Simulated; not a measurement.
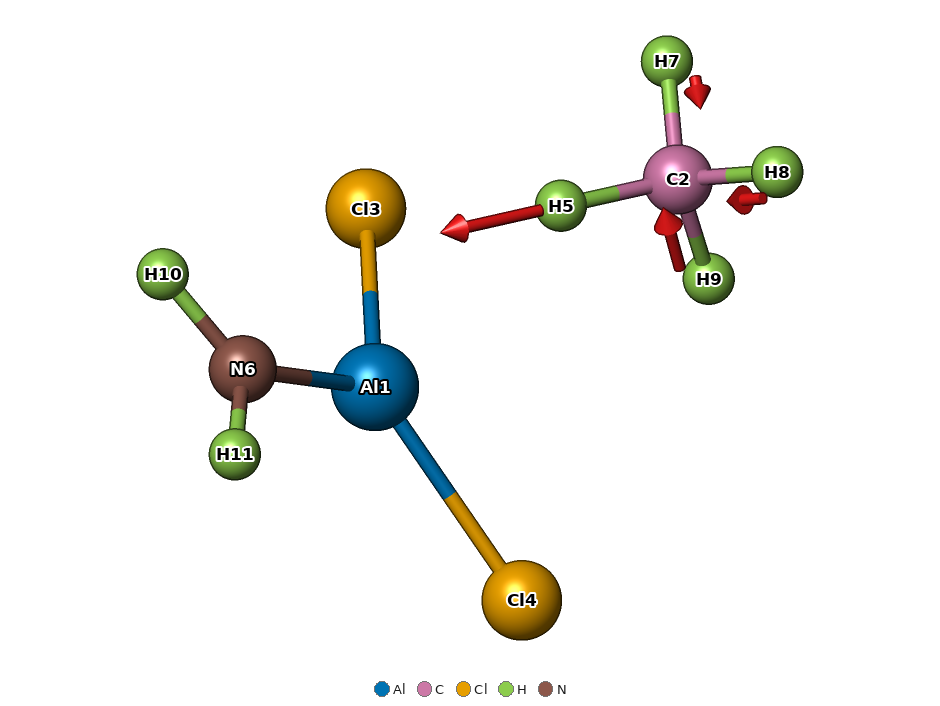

The arrows show one normal mode. Harmonic vibrations computed with RKS PBE0-D4/def2-TZVP at a stationary point of the same level.

### Describe the motion.

Mostly out-of-phase stretching of 2 C–H bonds.

### At what wavenumber does it lie?

3133 cm⁻¹; it is mode 23 of 27 counted from the lowest.

Run time: the PBE0-D4/def2-TZVP vibrational analysis behind this (11 atoms in its input) took 1.7 min (wall time) on 8 threads of Arm Neoverse V1. The host was shared, and the program was a development build.
